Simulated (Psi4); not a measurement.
# Single-point calculation, with input and output: C2H5FSi (charge +1) (part 1 of 2)

The run: single-point calculation of C2H5FSi, charge +1, multiplicity 2. Method and program: MP2/cc-pCVTZ, UHF (Psi4 1.11).

The geometry is that of the parent species in another charge or spin state. The geometry comes from this level: PBE0-D4/def2-TZVP.

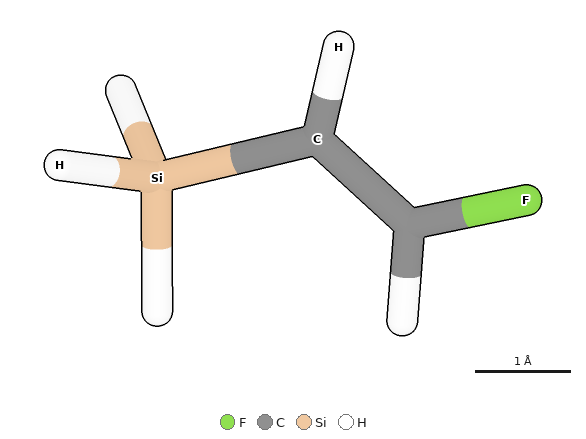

The structure as given in the input (stick view, seen at a tilt).

## Results in brief

- outcome: converged
- total energy: −467.860647 hartree
- SCF energy: −466.737922 hartree
- MP2 energy: −467.860647 hartree
- correlation energy: −1.122725 hartree
- basis functions: 258
- ⟨S²⟩: 0.757
- hardware: 1 thread of Intel Xeon (Granite Rapids), 12 GiB of memory available, shared host
- wall time: 8.7 s
- peak memory: 0.78 GiB

## The input (input.in)
```
memory 1600 MB

molecule system {
  1 2
  F     -1.259900     2.360900     0.506400
  C     -0.578300     1.355000    -0.048000
  C     -0.336700     0.219900     0.584900
  Si     0.614100    -1.145000    -0.228900
  H     -0.264200     1.599600    -1.058100
  H     -0.716100     0.118100     1.598600
  H      1.843700    -1.465600     0.542800
  H     -0.206700    -2.381600    -0.316300
  H      0.992500    -0.707600    -1.598500
  symmetry c1
}

set reference uhf
set puream true
set scf_type df
set num_frozen_docc 0
set maxiter 100

energy("mp2/cc-pCVTZ")
print_variables()
```

Launch command:
```bash
psi4 input.in input.out -n 1
```

## Output
```
Psi4 1.11 release

   => Loading Basis Set <=

    Name: CC-PCVTZ
    Role: ORBITAL
    Keyword: BASIS

         ---------------------------------------------------------
                                   SCF
                              UHF Reference
                        1 Threads,   1525 MiB Core
         ---------------------------------------------------------

  ==> Geometry <==

    Molecular point group: c1
    Full point group: C1

    Geometry (in Angstrom), charge = 1, multiplicity = 2:

       Center              X                  Y                   Z               Mass
    ------------   -----------------  -----------------  -----------------  -----------------
         F           -1.048448736598     1.981245251446     0.390347515246    18.998403162730
         C           -0.366848736598     0.975345251446    -0.164052484754    12.000000000000
         C           -0.125248736598    -0.159754748554     0.468847515246    12.000000000000
         SI           0.825551263402    -1.524654748554    -0.344952484754    27.976926534650
         H           -0.052748736598     1.219945251446    -1.174152484754     1.007825032230
         H           -0.504648736598    -0.261554748554     1.482547515246     1.007825032230
         H            2.055151263402    -1.845254748554     0.426747515246     1.007825032230
         H            0.004751263402    -2.761254748554    -0.432352484754     1.007825032230
         H            1.203951263402    -1.087254748554    -1.714552484754     1.007825032230

  Running in c1 symmetry.

  Rotational constants: A =      1.12169  B =      0.07770  C =      0.07454 [cm^-1]
  Rotational constants: A =  33627.50828  B =   2329.50468  C =   2234.71468 [MHz]
  Nuclear repulsion =  148.950259372894351

  Charge       = 1
  Multiplicity = 2
  Electrons    = 39
  Nalpha       = 20
  Nbeta        = 19

  ==> Algorithm <==

  SCF Algorithm Type is DF.
  DIIS enabled.
  MOM disabled.
  Fractional occupation disabled.
  Guess Type is SAD.
  Energy threshold   = 1.00e-08
  Density threshold  = 1.00e-08
  Integral threshold = 1.00e-12

  ==> Primary Basis <==

  Basis Set: CC-PCVTZ
    Blend: CC-PCVTZ
    Number of shells: 94
    Number of basis functions: 258
    Number of Cartesian functions: 291
    Spherical Harmonics?: true
    Max angular momentum: 3

   => Loading Basis Set <=

    Name: (CC-PCVTZ AUX)
    Role: JKFIT
    Keyword: DF_BASIS_SCF

  ==> Integral Setup <==

  DFHelper Memory: AOs need 0.209 GiB; user supplied 1.118 GiB.
  SCF_SUBTYPE=INCORE selected. In-core MEM_DF algorithm will be used.
  Using in-core AOs.

  ==> MemDFJK: Density-Fitted J/K Matrices <==

    J tasked:                   Yes
    K tasked:                   Yes
    wK tasked:                   No
    Memory [MiB]:              1144
    Algorithm:                 Core
    Schwarz Cutoff:           1E-12
    Mask sparsity (%):      12.2288
    Fitting Condition:        1E-10

   => Auxiliary Basis Set <=

  Basis Set: (CC-PCVTZ AUX)
    Blend: DEF2-UNIVERSAL-JKFIT
    Number of shells: 143
    Number of basis functions: 445
    Number of Cartesian functions: 526
    Spherical Harmonics?: true
    Max angular momentum: 4

  Minimum eigenvalue in the overlap matrix is 3.8050788051E-04.
  Reciprocal condition number of the overlap matrix is 5.8056411816E-05.
    Using symmetric orthogonalization.

  ==> Pre-Iterations <==

  SCF Guess: Superposition of Atomic Densities via on-the-fly atomic UHF (no occupation information).

   -------------------------
    Irrep   Nso     Nmo
   -------------------------
     A        258     258
   -------------------------
    Total     258     258
   -------------------------

  ==> Iterations <==

                           Total Energy        Delta E     RMS |[F,P]|

   @DF-UHF iter SAD:  -466.27898242449226   -4.66279e+02   0.00000e+00
   @DF-UHF iter   1:  -466.61228670905882   -3.33304e-01   1.45045e-03 DIIS/ADIIS
   @DF-UHF iter   2:  -466.70469703125923   -9.24103e-02   6.21215e-04 DIIS/ADIIS
   @DF-UHF iter   3:  -466.72406684947941   -1.93698e-02   2.44447e-04 DIIS/ADIIS
   @DF-UHF iter   4:  -466.73307467975286   -9.00783e-03   1.27137e-04 DIIS/ADIIS
   @DF-UHF iter   5:  -466.73632531860540   -3.25064e-03   7.41944e-05 DIIS
   @DF-UHF iter   6:  -466.73753702803401   -1.21171e-03   3.74879e-05 DIIS
   @DF-UHF iter   7:  -466.73782035271438   -2.83325e-04   2.01798e-05 DIIS
   @DF-UHF iter   8:  -466.73791145246003   -9.10997e-05   7.05359e-06 DIIS
   @DF-UHF iter   9:  -466.73792096075078   -9.50829e-06   2.21152e-06 DIIS
   @DF-UHF iter  10:  -466.73792174524846   -7.84498e-07   7.13931e-07 DIIS
   @DF-UHF iter  11:  -466.73792180543762   -6.01892e-08   2.55969e-07 DIIS
   @DF-UHF iter  12:  -466.73792181381054   -8.37292e-09   9.90104e-08 DIIS
   @DF-UHF iter  13:  -466.73792181492803   -1.11748e-09   4.52126e-08 DIIS
   @DF-UHF iter  14:  -466.73792181523453   -3.06500e-10   1.76339e-08 DIIS
   @DF-UHF iter  15:  -466.73792181528466   -5.01359e-11   5.42768e-09 DIIS
  Energy and wave function converged.

  ==> Post-Iterations <==

   @Spin Contamination Metric:   6.605995474E-03
   @S^2 Expected:                7.500000000E-01
   @S^2 Observed:                7.566059955E-01
   @S   Expected:                5.000000000E-01
   @S   Observed:                5.000000000E-01

    Orbital Energies [Eh]
    ---------------------

    Alpha Occupied:

       1A    -68.980464     2A    -26.586340     3A    -11.661560
       4A    -11.547135     5A     -6.329279     6A     -4.435878
       7A     -4.435093     8A     -4.434953     9A     -1.901884
      10A     -1.392878    11A     -1.119835    12A     -1.021924
      13A     -0.974463    14A     -0.970433    15A     -0.913434
      16A     -0.842395    17A     -0.751000    18A     -0.749942
      19A     -0.674383    20A     -0.662501

    Alpha Virtual:

      21A     -0.154153    22A     -0.048290    23A     -0.025717
      24A     -0.019150    25A     -0.011402    26A      0.003362
      27A      0.022037    28A      0.052211    29A      0.129829
      30A      0.137720    31A      0.151820    32A      0.162928
      33A      0.171001    34A      0.200214    35A      0.205007
      36A      0.238450    37A      0.255028    38A      0.261558
      39A      0.283689    40A      0.313114    41A      0.333534
      42A      0.346538    43A      0.385834    44A      0.398504
      45A      0.409573    46A      0.441993    47A      0.491434
      48A      0.510787    49A      0.554368    50A      0.562148
      51A      0.575529    52A      0.594367    53A      0.628912
      54A      0.669602    55A      0.733423    56A      0.776663
      57A      0.806389    58A      0.821590    59A      0.825754
      60A      0.830908    61A      0.852464    62A      0.870927
      63A      0.875670    64A      0.916354    65A      0.967251
      66A      0.976765    67A      0.989529    68A      0.992224
      69A      1.018462    70A      1.037141    71A      1.064716
      72A      1.107471    73A      1.195164    74A      1.196540
      75A      1.196724    76A      1.222648    77A      1.257982
      78A      1.260867    79A      1.293894    80A      1.336656
      81A      1.381271    82A      1.399584    83A      1.432412
      84A      1.445313    85A      1.491447    86A      1.492960
      87A      1.505536    88A      1.519709    89A      1.613706
      90A      1.617578    91A      1.663432    92A      1.753827
      93A      1.944652    94A      1.977345    95A      2.035273
      96A      2.039778    97A      2.200496    98A      2.228682
      99A      2.270957   100A      2.273008   101A      2.290864
     102A      2.341174   103A      2.369835   104A      2.426858
     105A      2.500478   106A      2.551495   107A      2.558437
     108A      2.666621   109A      2.695012   110A      2.717786
     111A      2.823271   112A      2.823786   113A      2.862451
     114A      2.867785   115A      2.886760   116A      2.908109
     117A      2.919447   118A      2.959228   119A      3.003629
     120A      3.017251   121A      3.104868   122A      3.124447
     123A      3.175691   124A      3.239868   125A      3.262216
     126A      3.272651   127A      3.295301   128A      3.320420
     129A      3.348711   130A      3.400386   131A      3.414290
     132A      3.438614   133A      3.462648   134A      3.502886
     135A      3.504545   136A      3.570601   137A      3.573048
     138A      3.602215   139A      3.625585   140A      3.651314
     141A      3.689980   142A      3.695999   143A      3.729846
     144A      3.780332   145A      3.780970   146A      3.806932
     147A      3.862960   148A      3.874760   149A      3.894254
     150A      3.936363   151A      3.968090   152A      3.971016
     153A      4.007011   154A      4.010667   155A      4.040241
     156A      4.088549   157A      4.108463   158A      4.181240
     159A      4.199802   160A      4.206669   161A      4.242723
     162A      4.291351   163A      4.339254   164A      4.450062
     165A      4.487036   166A      4.616964   167A      4.703245
     168A      4.715695   169A      4.749401   170A      4.776224
     171A      4.941481   172A      4.954886   173A      4.978444
     174A      5.070799   175A      5.093286   176A      5.291468
     177A      5.450805   178A      5.559330   179A      5.907218
     180A      5.995884   181A      6.087146   182A      6.240621
     183A      6.340764   184A      6.822076   185A      6.917069
     186A      6.934778   187A      7.012451   188A      7.141193
     189A      7.144392   190A      7.262101   191A      7.337574
     192A      7.525448   193A      7.902519   194A      8.025780
     195A      8.685936   196A      8.753491   197A      9.116120
     198A      9.305202   199A      9.422580   200A      9.760226
     201A     10.429306   202A     10.473329   203A     10.603154
     204A     14.958957   205A     15.164237   206A     15.793845
     207A     16.022160   208A     16.143263   209A     16.203696
     210A     16.420678   211A     16.722267   212A     22.974710
     213A     22.975270   214A     22.975387   215A     22.975802
     216A     22.976506   217A     22.978567   218A     22.984892
     219A     28.011020   220A     28.059127   221A     28.308725
     222A     28.325468   223A     28.329920   224A     31.763850
     225A     31.907862   226A     32.737755   227A     34.977562
     228A     40.315666   229A     40.359377   230A     40.541645
     231A     41.226203   232A     41.248747   233A     41.254883
     234A     41.365903   235A     41.391919   236A     41.407265
     237A     41.414483   238A     41.478310   239A     41.604107
     240A     41.803236   241A     52.915352   242A     52.935379
     243A     53.030464   244A     53.097545   245A     53.145567
     246A     57.451297   247A     80.749775   248A     80.933015
     249A     81.332977   250A     81.555480   251A     81.621173
     252A     81.780997   253A     85.342291   254A     86.276845
     255A    170.419134   256A    170.518281   257A    171.167430
     258A    182.968802

    Beta Occupied:
```
